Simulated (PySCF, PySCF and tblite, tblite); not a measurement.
# C6H6O3: conformers and averaged spectra

Which conformers does C6H6O3 (`C#C[C@H](C=O)C(=O)OC`) populate, and what do their averaged NMR parameters look like?

Computed with tblite 0.8.0 (tight binding) and PySCF 2.14.0 (DFT, with response routines of our own); each step states its level. Atoms count from 0 throughout.

### 1 The starting structure

15 atoms, charge 0, multiplicity 1; geometry from: MMFF94s geometry.

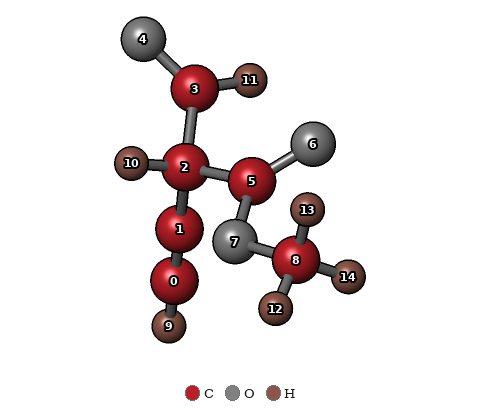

The starting geometry (carbon red, oxygen grey, hydrogen brown), atoms numbered.

### 2 GFN2-xTB relaxation, conformer 1

The job: settings as JSON, then the geometry in Å.

```
{"job": {"xc": "GFN2-xTB", "basis": "xTB", "kind": "relax"}, "charge": 0, "multiplicity": 1}
C     -2.262200    -1.629700     0.581100
C     -1.667800    -0.630000     0.273600
C     -0.909100     0.585900    -0.073900
C     -1.654900     1.339000    -1.172100
O     -2.226500     2.404000    -0.976800
C      0.485200     0.261900    -0.518300
O      0.897800     0.332800    -1.673100
O      1.255900    -0.119700     0.555400
C      2.602200    -0.467900     0.220600
H     -2.816400    -2.506500     0.855800
H     -0.854900     1.263500     0.782600
H     -1.693400     0.834900    -2.149600
H      3.103100    -0.758600     1.150000
H      3.121300     0.399500    -0.206600
H      2.615300    -1.301200    -0.473600
```

Command:

```
$ OMP_NUM_THREADS=1 python ens_run.py task.json out
```

This one command runs the whole study; its stages follow in the order run.

What it wrote:

```text
step      E/eV     max force
  0    -761.99298    2.413
  1    -762.03759    3.206
  2    -762.12941    0.350
  3    -762.13692    0.272
  4    -762.14659    0.624
  5    -762.14912    0.867
  6    -762.15398    0.415
  7    -762.15728    0.169
  8    -762.16049    0.147
  9    -762.16254    0.130
 10    -762.16388    0.078
 11    -762.16498    0.071
 12    -762.16585    0.098
 13    -762.16683    0.108
 14    -762.16770    0.074
 15    -762.16833    0.080
 16    -762.16883    0.072
 17    -762.16941    0.079
 18    -762.17019    0.095
 19    -762.17113    0.078
 20    -762.17213    0.079
 21    -762.17318    0.081
 22    -762.17431    0.096
 23    -762.17544    0.105
 24    -762.17646    0.080
 25    -762.17739    0.076
 26    -762.17831    0.069
 27    -762.17928    0.101
 28    -762.18027    0.100
 29    -762.18117    0.085
 30    -762.18189    0.078
 31    -762.18247    0.068
 32    -762.18290    0.097
 33    -762.18338    0.142
 34    -762.18391    0.078
 35    -762.18469    0.046
 36    -762.18492    0.045
 37    -762.18529    0.039
 38    -762.18529    0.039
 39    -762.18540    0.034
 40    -762.18572    0.083
 41    -762.18580    0.157
 42    -762.18600    0.074
 43    -762.18621    0.045
 44    -762.18642    0.051
 45    -762.18658    0.039
 46    -762.18683    0.064
 47    -762.18709    0.075
 48    -762.18737    0.062
 49    -762.18762    0.044
 50    -762.18785    0.036
 51    -762.18801    0.041
 52    -762.18822    0.047
 53    -762.18843    0.051
 54    -762.18868    0.051
 55    -762.18895    0.043
 56    -762.18924    0.043
 57    -762.18953    0.057
 58    -762.18980    0.061
 59    -762.19003    0.047
 60    -762.19023    0.041
 61    -762.19042    0.034
 62    -762.19062    0.040
 63    -762.19084    0.046
 64    -762.19102    0.033
 65    -762.19118    0.027
 66    -762.19132    0.029
 67    -762.19151    0.042
 68    -762.19176    0.050
 69    -762.19204    0.053
 70    -762.19229    0.034
 71    -762.19251    0.039
 72    -762.19275    0.045
 73    -762.19307    0.059
 74    -762.19346    0.063
 75    -762.19388    0.063
 76    -762.19427    0.056
 77    -762.19457    0.040
 78    -762.19477    0.067
 79    -762.19495    0.042
 80    -762.19515    0.045
 81    -762.19567    0.059
 82    -762.19598    0.065
 83    -762.19636    0.039
 84    -762.19655    0.041
 85    -762.19675    0.042
 86    -762.19701    0.060
 87    -762.19737    0.067
 88    -762.19769    0.042
 89    -762.19790    0.044
 90    -762.19807    0.058
 91    -762.19822    0.048
 92    -762.19839    0.036
 93    -762.19853    0.022
 94    -762.19867    0.040
 95    -762.19876    0.044
 96    -762.19891    0.037
 97    -762.19899    0.020
 98    -762.19905    0.018
 99    -762.19911    0.026
100    -762.19917    0.022
101    -762.19922    0.019
102    -762.19926    0.020
103    -762.19932    0.024
104    -762.19940    0.032
105    -762.19950    0.043
106    -762.19959    0.105
107    -762.19974    0.030
108    -762.19987    0.030
109    -762.20004    0.040
110    -762.20014    0.043
111    -762.20022    0.023
112    -762.20026    0.018
113    -762.20030    0.018
114    -762.20033    0.014
115    -762.20036    0.013
116    -762.20039    0.014
117    -762.20040    0.008
118    -762.20041    0.009
119    -762.20042    0.008
120    -762.20043    0.007
121    -762.20044    0.008
122    -762.20045    0.010
123    -762.20048    0.015
124    -762.20052    0.018
125    -762.20057    0.019
126    -762.20062    0.019
127    -762.20066    0.021
128    -762.20071    0.019
129    -762.20078    0.040
130    -762.20088    0.034
131    -762.20098    0.034
132    -762.20103    0.021
133    -762.20110    0.024
134    -762.20115    0.020
135    -762.20117    0.051
136    -762.20121    0.015
137    -762.20122    0.016
138    -762.20125    0.014
139    -762.20125    0.010
140    -762.20126    0.010
141    -762.20127    0.009
142    -762.20127    0.009
143    -762.20128    0.008
144    -762.20129    0.007
145    -762.20130    0.005
146    -762.20130    0.005
147    -762.20130    0.005
148    -762.20131    0.004
149    -762.20131    0.004
```

Relaxing gained 0.208 eV and moved the atoms by 0.39 Å on average (rms).

GFN2-xTB relaxation, conformer 2:

The job: settings as JSON, then the geometry in Å.

```
{"job": {"xc": "GFN2-xTB", "basis": "xTB", "kind": "relax"}, "charge": 0, "multiplicity": 1}
C     -2.065400     1.595900    -1.464900
C     -1.525300     0.590100    -1.141500
C     -0.831600    -0.669900    -0.726500
C     -1.532100    -1.280400     0.447300
O     -0.967200    -1.905100     1.363700
C      0.630100    -0.451100    -0.502900
O      1.512600    -0.977500    -1.178700
O      0.872200     0.430500     0.524100
C      2.254000     0.645400     0.797500
H     -2.563100     2.500500    -1.755500
H     -0.948000    -1.389800    -1.551700
H     -2.638600    -1.246500     0.440400
H      2.737200     1.107600    -0.056600
H      2.745600    -0.289400     1.071300
H      2.315200     1.347800     1.643400
```

What it wrote:

```text
step      E/eV     max force
  0    -761.87650    3.799
  1    -761.84254    5.199
  2    -762.10571    1.604
  3    -762.09319    2.083
  4    -762.12547    0.248
  5    -762.12894    0.218
  6    -762.13394    0.411
  7    -762.13618    0.144
  8    -762.13778    0.101
  9    -762.13872    0.097
 10    -762.13923    0.072
 11    -762.13983    0.090
 12    -762.14041    0.096
 13    -762.14107    0.096
 14    -762.14165    0.077
 15    -762.14213    0.062
 16    -762.14254    0.062
 17    -762.14302    0.073
 18    -762.14361    0.076
 19    -762.14423    0.067
 20    -762.14475    0.059
 21    -762.14519    0.055
 22    -762.14566    0.067
 23    -762.14617    0.068
 24    -762.14661    0.054
 25    -762.14686    0.048
 26    -762.14700    0.038
 27    -762.14700    0.038
 28    -762.14706    0.038
 29    -762.14711    0.096
 30    -762.14719    0.032
 31    -762.14721    0.031
 32    -762.14723    0.016
 33    -762.14726    0.016
 34    -762.14727    0.016
 35    -762.14729    0.018
 36    -762.14731    0.011
 37    -762.14733    0.010
 38    -762.14734    0.011
 39    -762.14736    0.011
 40    -762.14737    0.012
 41    -762.14740    0.016
 42    -762.14742    0.016
 43    -762.14745    0.013
 44    -762.14746    0.011
 45    -762.14748    0.010
 46    -762.14750    0.011
 47    -762.14752    0.012
 48    -762.14754    0.009
 49    -762.14755    0.006
 50    -762.14756    0.007
 51    -762.14757    0.009
 52    -762.14758    0.009
 53    -762.14758    0.005
 54    -762.14759    0.004
 55    -762.14759    0.005
 56    -762.14759    0.006
 57    -762.14760    0.007
 58    -762.14760    0.007
 59    -762.14761    0.007
 60    -762.14762    0.006
 61    -762.14762    0.005
 62    -762.14762    0.003
```

Relaxing gained 0.271 eV and moved the atoms by 0.07 Å on average (rms).

**GFN2-xTB relaxation, conformer 3**

The job: settings as JSON, then the geometry in Å.

```
{"job": {"xc": "GFN2-xTB", "basis": "xTB", "kind": "relax"}, "charge": 0, "multiplicity": 1}
C     -2.433900     1.664600    -0.881300
C     -1.794900     0.686600    -0.674100
C     -0.982000    -0.535700    -0.402100
C     -1.306700    -1.160000     0.921900
O     -2.297200    -0.935800     1.627000
C      0.479100    -0.242700    -0.581400
O      1.042500    -0.174400    -1.672800
O      1.117400    -0.032800     0.618400
C      2.501000     0.296800     0.502000
H     -3.031600     2.538300    -1.061100
H     -1.243000    -1.303300    -1.149600
H     -0.611400    -1.967300     1.245500
H      2.884200     0.457700     1.519200
H      2.623500     1.226500    -0.069900
H      3.048500    -0.510700     0.036600
```

What it wrote:

```text
step      E/eV     max force
  0    -761.86778    3.225
  1    -761.82123    5.169
  2    -762.05360    1.566
  3    -762.04231    1.977
  4    -762.07249    0.317
  5    -762.07698    0.196
  6    -762.08436    0.461
  7    -762.08709    0.232
  8    -762.08863    0.098
  9    -762.08986    0.089
 10    -762.09044    0.093
 11    -762.09135    0.092
 12    -762.09213    0.093
 13    -762.09306    0.096
 14    -762.09388    0.099
 15    -762.09458    0.077
 16    -762.09517    0.073
 17    -762.09583    0.080
 18    -762.09661    0.079
 19    -762.09744    0.077
 20    -762.09822    0.066
 21    -762.09896    0.066
 22    -762.09983    0.086
 23    -762.10089    0.108
 24    -762.10181    0.090
 25    -762.10236    0.048
 26    -762.10264    0.036
 27    -762.10264    0.036
 28    -762.10275    0.034
 29    -762.10299    0.130
 30    -762.10313    0.101
 31    -762.10331    0.069
 32    -762.10353    0.049
 33    -762.10393    0.078
 34    -762.10424    0.092
 35    -762.10467    0.086
 36    -762.10513    0.069
 37    -762.10567    0.065
 38    -762.10610    0.069
 39    -762.10643    0.050
 40    -762.10672    0.057
 41    -762.10699    0.054
 42    -762.10726    0.051
 43    -762.10753    0.053
 44    -762.10779    0.045
 45    -762.10809    0.059
 46    -762.10850    0.064
 47    -762.10904    0.081
 48    -762.10962    0.078
 49    -762.11011    0.051
 50    -762.11057    0.065
 51    -762.11114    0.077
 52    -762.11185    0.078
 53    -762.11236    0.124
 54    -762.11258    0.236
 55    -762.11330    0.042
 56    -762.11361    0.036
 57    -762.11426    0.040
 58    -762.11448    0.040
 59    -762.11468    0.031
 60    -762.11481    0.031
 61    -762.11496    0.029
 62    -762.11509    0.027
 63    -762.11518    0.021
 64    -762.11524    0.022
 65    -762.11530    0.024
 66    -762.11540    0.036
 67    -762.11553    0.034
 68    -762.11567    0.033
 69    -762.11577    0.025
 70    -762.11587    0.025
 71    -762.11597    0.028
 72    -762.11609    0.036
 73    -762.11618    0.028
 74    -762.11624    0.039
 75    -762.11630    0.024
 76    -762.11636    0.024
 77    -762.11641    0.020
 78    -762.11645    0.013
 79    -762.11647    0.012
 80    -762.11650    0.011
 81    -762.11653    0.014
 82    -762.11656    0.016
 83    -762.11658    0.013
 84    -762.11660    0.013
 85    -762.11662    0.015
 86    -762.11664    0.019
 87    -762.11668    0.031
 88    -762.11674    0.043
 89    -762.11682    0.044
 90    -762.11690    0.031
 91    -762.11698    0.029
 92    -762.11705    0.037
 93    -762.11715    0.059
 94    -762.11727    0.052
 95    -762.11744    0.064
 96    -762.11753    0.036
 97    -762.11764    0.039
 98    -762.11777    0.036
 99    -762.11785    0.039
100    -762.11796    0.041
101    -762.11806    0.038
102    -762.11811    0.038
103    -762.11815    0.013
104    -762.11817    0.010
105    -762.11818    0.011
106    -762.11820    0.011
107    -762.11823    0.011
108    -762.11825    0.013
109    -762.11826    0.013
110    -762.11828    0.010
111    -762.11829    0.008
112    -762.11830    0.005
113    -762.11830    0.005
114    -762.11831    0.005
115    -762.11831    0.005
116    -762.11832    0.005
117    -762.11832    0.008
118    -762.11833    0.010
119    -762.11834    0.013
120    -762.11837    0.017
121    -762.11839    0.015
122    -762.11841    0.008
123    -762.11842    0.008
124    -762.11842    0.006
125    -762.11843    0.006
126    -762.11843    0.011
127    -762.11844    0.005
128    -762.11844    0.004
```

Gain 0.251 eV; displacement 0.28 Å root mean square.

### 3 GFN2-xTB relaxation, conformer 4

The job: settings as JSON, then the geometry in Å.

```
{"job": {"xc": "GFN2-xTB", "basis": "xTB", "kind": "relax"}, "charge": 0, "multiplicity": 1}
C      3.091000     0.798500    -1.041200
C      2.128600     0.347400    -0.473000
C      0.979000    -0.223600     0.258700
C      0.852200    -1.710700     0.059600
O      1.616000    -2.426700    -0.577000
C     -0.329400     0.485000    -0.111700
O     -0.427500     1.492700    -0.805700
O     -1.379000    -0.120300     0.508200
C     -2.643000     0.490500     0.242000
H      3.917100     1.201500    -1.557000
H      1.121900    -0.052000     1.327100
H      0.018500    -2.198600     0.619100
H     -3.424800    -0.077800     0.772400
H     -2.863500     0.474700    -0.833900
H     -2.661500     1.527400     0.626000
```

What it wrote:

```text
step      E/eV     max force
  0    -761.94206    2.594
  1    -761.96081    3.224
  2    -762.06571    1.162
  3    -762.05850    2.026
  4    -762.08014    0.252
  5    -762.08499    0.218
  6    -762.09284    0.425
  7    -762.09560    0.231
  8    -762.09725    0.116
  9    -762.09850    0.093
 10    -762.09913    0.090
 11    -762.10012    0.091
 12    -762.10097    0.104
 13    -762.10208    0.123
 14    -762.10313    0.119
 15    -762.10401    0.089
 16    -762.10472    0.077
 17    -762.10544    0.091
 18    -762.10619    0.084
 19    -762.10682    0.078
 20    -762.10725    0.059
 21    -762.10756    0.044
 22    -762.10784    0.047
 23    -762.10810    0.055
 24    -762.10834    0.058
 25    -762.10861    0.059
 26    -762.10895    0.058
 27    -762.10937    0.071
 28    -762.10984    0.066
 29    -762.11039    0.089
 30    -762.11102    0.086
 31    -762.11164    0.054
 32    -762.11202    0.044
 33    -762.11224    0.035
 34    -762.11224    0.035
 35    -762.11233    0.039
 36    -762.11254    0.039
 37    -762.11259    0.028
 38    -762.11264    0.081
 39    -762.11274    0.047
 40    -762.11280    0.039
 41    -762.11292    0.062
 42    -762.11300    0.053
 43    -762.11313    0.038
 44    -762.11340    0.054
 45    -762.11359    0.060
 46    -762.11392    0.069
 47    -762.11422    0.052
 48    -762.11454    0.056
 49    -762.11480    0.051
 50    -762.11501    0.052
 51    -762.11516    0.041
 52    -762.11529    0.028
 53    -762.11538    0.022
 54    -762.11545    0.021
 55    -762.11550    0.019
 56    -762.11555    0.020
 57    -762.11561    0.021
 58    -762.11567    0.023
 59    -762.11576    0.030
 60    -762.11589    0.034
 61    -762.11606    0.039
 62    -762.11625    0.045
 63    -762.11645    0.035
 64    -762.11663    0.037
 65    -762.11681    0.034
 66    -762.11700    0.032
 67    -762.11714    0.027
 68    -762.11725    0.026
 69    -762.11734    0.023
 70    -762.11742    0.027
 71    -762.11749    0.030
 72    -762.11753    0.031
 73    -762.11758    0.019
 74    -762.11763    0.020
 75    -762.11767    0.020
 76    -762.11771    0.014
 77    -762.11774    0.011
 78    -762.11776    0.011
 79    -762.11778    0.011
 80    -762.11779    0.010
 81    -762.11781    0.011
 82    -762.11782    0.007
 83    -762.11783    0.007
 84    -762.11783    0.005
 85    -762.11784    0.006
 86    -762.11784    0.006
 87    -762.11785    0.009
 88    -762.11786    0.010
 89    -762.11787    0.009
 90    -762.11788    0.009
 91    -762.11789    0.010
 92    -762.11791    0.011
 93    -762.11793    0.014
 94    -762.11796    0.014
 95    -762.11799    0.016
 96    -762.11803    0.014
 97    -762.11805    0.010
 98    -762.11806    0.008
 99    -762.11807    0.007
100    -762.11807    0.008
101    -762.11808    0.020
102    -762.11809    0.017
103    -762.11809    0.011
104    -762.11811    0.014
105    -762.11812    0.017
106    -762.11813    0.018
107    -762.11817    0.017
108    -762.11820    0.014
109    -762.11824    0.016
110    -762.11827    0.011
111    -762.11828    0.008
112    -762.11829    0.008
113    -762.11830    0.009
114    -762.11832    0.010
115    -762.11834    0.012
116    -762.11836    0.012
117    -762.11839    0.011
118    -762.11841    0.011
119    -762.11843    0.010
120    -762.11845    0.020
121    -762.11848    0.012
122    -762.11850    0.009
123    -762.11850    0.009
124    -762.11852    0.009
125    -762.11853    0.011
126    -762.11854    0.012
127    -762.11855    0.011
128    -762.11856    0.010
129    -762.11858    0.009
130    -762.11859    0.009
131    -762.11862    0.012
132    -762.11864    0.013
133    -762.11866    0.013
134    -762.11869    0.021
135    -762.11872    0.024
136    -762.11877    0.021
137    -762.11883    0.014
138    -762.11885    0.013
139    -762.11889    0.018
140    -762.11893    0.025
141    -762.11897    0.021
142    -762.11900    0.012
143    -762.11902    0.015
144    -762.11903    0.008
145    -762.11904    0.006
146    -762.11905    0.006
147    -762.11906    0.007
148    -762.11906    0.006
149    -762.11907    0.004
150    -762.11907    0.005
151    -762.11908    0.005
152    -762.11908    0.005
153    -762.11908    0.005
154    -762.11909    0.006
155    -762.11910    0.006
156    -762.11910    0.007
157    -762.11911    0.006
158    -762.11912    0.007
159    -762.11913    0.005
160    -762.11913    0.005
161    -762.11913    0.006
162    -762.11913    0.003
```

Relaxing gained 0.177 eV and moved the atoms by 0.23 Å on average (rms).

### 4 Shieldings, conformer 1: PBE0/pcSseg-1 in benzene

The job: settings as JSON, then the geometry in Å.

```
{"job": {"xc": "PBE0", "basis": "pcSseg-1", "solvent": "benzene", "kind": "nmr", "pop": true}, "charge": 0, "multiplicity": 1}
C     -2.515293    -1.622592     0.371580
C     -1.799089    -0.674892     0.229641
C     -0.930309     0.470856     0.038772
C     -1.521749     1.370354    -1.033562
O     -1.776733     2.525701    -0.874469
C      0.431779    -0.028776    -0.453868
O      0.623160    -0.556395    -1.513069
O      1.361080     0.206636     0.466258
C      2.691072    -0.201378     0.161469
H     -3.144443    -2.449518     0.514443
H     -0.799451     1.020497     0.975813
H     -1.689925     0.843293    -1.988081
H      3.200299    -0.328857     1.113538
H      3.186619     0.569144    -0.431844
H      2.678568    -1.136084    -0.401557
```

What it wrote:

```text
coarse grid: 13496 points
cycle   1  E = -456.9421103486  dE =  1.668e+00  |g| = 1.148e+00  |ddm| = 3.659e+00
cycle   2  E = -456.2124167826  dE =  7.297e-01  |g| = 2.284e+00  |ddm| = 2.467e+00
cycle   3  E = -457.1774731737  dE = -9.651e-01  |g| = 2.626e-01  |ddm| = 1.852e+00
cycle   4  E = -457.1888381674  dE = -1.136e-02  |g| = 1.304e-01  |ddm| = 2.564e-01
cycle   5  E = -457.1919037490  dE = -3.066e-03  |g| = 3.632e-02  |ddm| = 8.868e-02
cycle   6  E = -457.1921635323  dE = -2.598e-04  |g| = 1.398e-02  |ddm| = 3.194e-02
cycle   7  E = -457.1922047054  dE = -4.117e-05  |g| = 3.467e-03  |ddm| = 1.032e-02
cycle   8  E = -457.1922069446  dE = -2.239e-06  |g| = 8.797e-04  |ddm| = 2.665e-03
final grid: 133104 points
cycle   9  E = -457.2787828490  dE = -1.590e-05  |g| = 1.554e-02  |ddm| = 4.073e-02
cycle  10  E = -457.2786896531  dE =  9.320e-05  |g| = 2.751e-02  |ddm| = 2.728e-02
cycle  11  E = -457.2788242421  dE = -1.346e-04  |g| = 3.325e-03  |ddm| = 1.851e-02
cycle  12  E = -457.2788264319  dE = -2.190e-06  |g| = 5.146e-04  |ddm| = 2.263e-03
cycle  13  E = -457.2788264825  dE = -5.061e-08  |g| = 1.972e-04  |ddm| = 4.509e-04
cycle  14  E = -457.2788264904  dE = -7.900e-09  |g| = 8.295e-05  |ddm| = 1.677e-04
cycle  15  E = -457.2788264918  dE = -1.372e-09  |g| = 1.705e-05  |ddm| = 6.171e-05
cycle  16  E = -457.2788264919  dE = -5.741e-11  |g| = 3.830e-06  |ddm| = 1.518e-05
converged SCF energy = -457.2788264919

GIAO shielding tensors (ppm)
atom      isotropic    diamagn.    paramagn.     s11        s22        s33       span
  0 C      102.181     255.058    -152.877     28.199     34.824    243.519    215.319
  1 C      107.623     264.228    -156.605      9.057     21.106    292.706    283.649
  2 C      133.257     241.302    -108.045    116.814    135.143    147.815     31.001
  3 C      -12.859     247.944    -260.802   -101.588    -21.220     84.231    185.820
  4 O     -349.802     395.660    -745.462   -955.328   -433.128    339.050   1294.379
  5 C       13.456     251.913    -238.457    -86.272     56.195     70.445    156.717
  6 O      -85.925     402.962    -488.886   -355.396   -221.819    319.440    674.836
  7 O      131.701     401.072    -269.371    -42.176    211.776    225.504    267.680
  8 C      132.435     243.816    -111.381     98.248    117.911    181.144     82.896
  9 H       29.491      33.373      -3.881     24.492     24.684     39.298     14.806
 10 H       27.512      29.331      -1.818     24.976     27.265     30.297      5.320
 11 H       21.963      27.238      -5.275     20.062     21.246     24.582      4.521
 12 H       27.769      27.749       0.020     23.894     26.118     33.295      9.401
 13 H       28.006      27.703       0.302     23.839     25.850     34.328     10.488
 14 H       26.995      28.532      -1.536     23.456     25.833     31.696      8.240
```

Run time: 28 s. Hardware: 1 thread of Arm Neoverse V1, shared host; peak memory 0.93 GiB.

This run: HOMO -7.71 eV, LUMO -1.28 eV; dipole 3.16 D.

(Part 1 of 3 ends here.)
